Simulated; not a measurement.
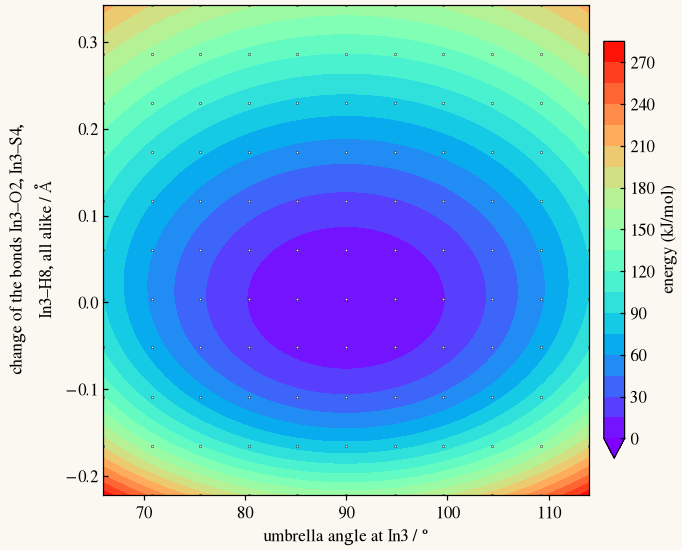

CH5InOS, SMILES C[O][InH][SH]. 
- The first coordinate is: umbrella angle at In3 (between each of its bonds and their common axis; 90 is planar); the second: change of the bonds In3–O2, In3–S4, In3–H8, all alike.
- Nothing is relaxed (all other coordinates rigid).
- Grid: 11 × 11 points.
- Points are written as (first, second).
- Energies: kJ/mol, counted from the lowest grid point.
- The calculation used RKS PBE0-D4/def2-TZVP.

In the figure: filled contours, dots at the grid points. Between grid points the surface is interpolated.

The lowest grid point is at (90.0°, 0.004 Å). No other kind of well shows on this grid. The highest grid point, (114.0°, −0.222 Å), lies 280 kJ/mol above the lowest. Round the minimum the two coordinates are nearly uncoupled.

The level of theory is changed to RKS PBE-D4/def2-SVP; with it change the reference geometry, relaxed at the new level; the new grid has 11 × 11 points, laid about the new relaxed structure.

### What does this change do to the map?

The lowest place stays at about (90°, 0.000 Å). The curvature at the minimum changes from about 11 to 8.8 eV/rad² along the first coordinate and from about 46 to 40 eV/Å² along the second coordinate.

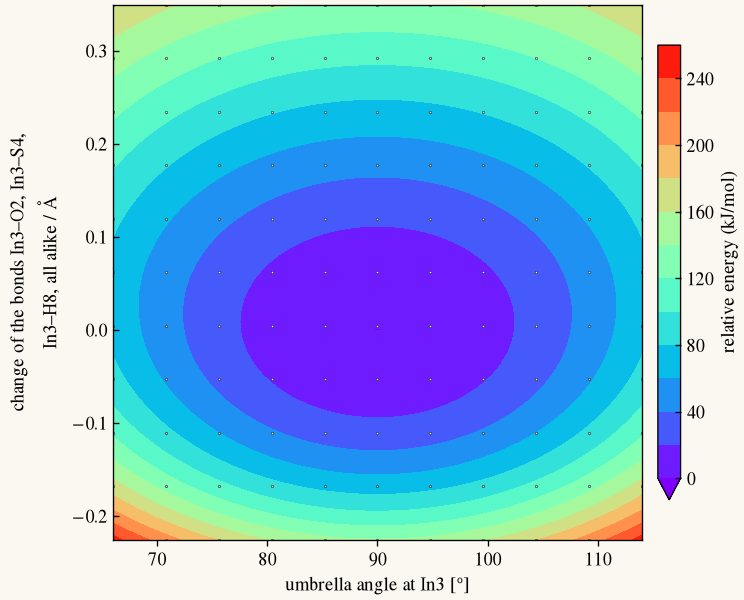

The map after the change, on a colour scale of its own. Drawn: filled contours, dots at the grid points. Between grid points the surface is interpolated.

Timing: of two timed runs behind this (inputs of 9 atoms), the shorter took 14 min of wall time and the longer 39 min, on one thread of Arm Neoverse N1 or Arm Neoverse V1. Launch command: `dft run input.yaml --threads 1 --pin off --max-ram 2560MiB --backend cpu --events-out ev --progress --plain --runs-dir out`. The hosts were shared, and the program was a development build.
